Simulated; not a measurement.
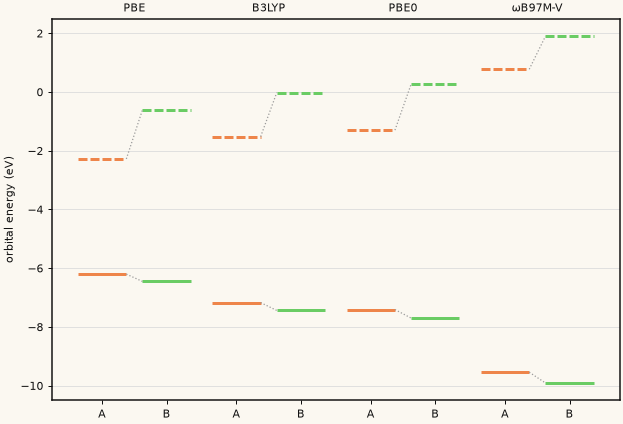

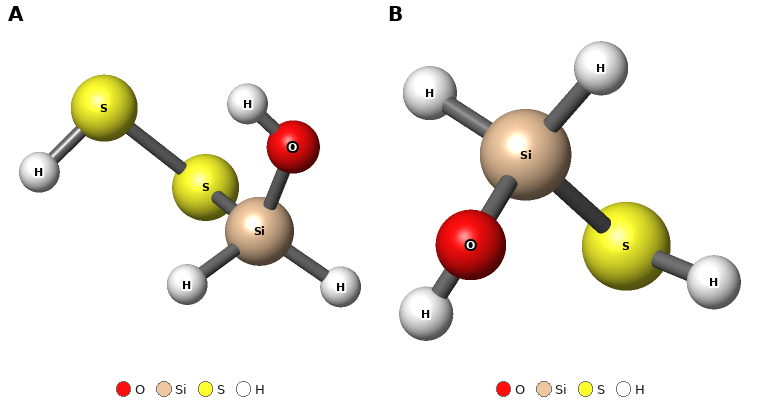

One change: A, SiH₄S₂O (SMILES O[SiH2]SS), becomes B, SiH₄SO (SMILES O[SiH2]S). SH on S is replaced by H. HOMO (solid) and LUMO (dashed) computed in def2-TZVPP at PBE0-D4/def2-TZVP geometries, both minima by their frequencies, gas phase. Empty levels above zero depend strongly on the basis.

What does the change do to HOMO and LUMO?

PBE: the HOMO falls by 0.25 eV, the LUMO rises by 1.67 eV, and the separation goes from 3.92 to 5.84 eV. B3LYP: the HOMO falls by 0.27 eV, the LUMO rises by 1.50 eV, and the separation goes from 5.65 to 7.42 eV. PBE0: the HOMO falls by 0.29 eV, the LUMO rises by 1.56 eV, and the separation goes from 6.11 to 7.96 eV. ωB97M-V: the HOMO falls by 0.36 eV, the LUMO rises by 1.12 eV, and the separation goes from 10.32 to 11.80 eV.

Do the functionals agree on the effect?

They agree on the direction for both levels; the HOMO shift lies between −0.36 and −0.25 eV and the LUMO shift between 1.12 and 1.67 eV, while the separations themselves differ by up to 6.4 eV between functionals.

Note: one conformer of each flexible molecule.
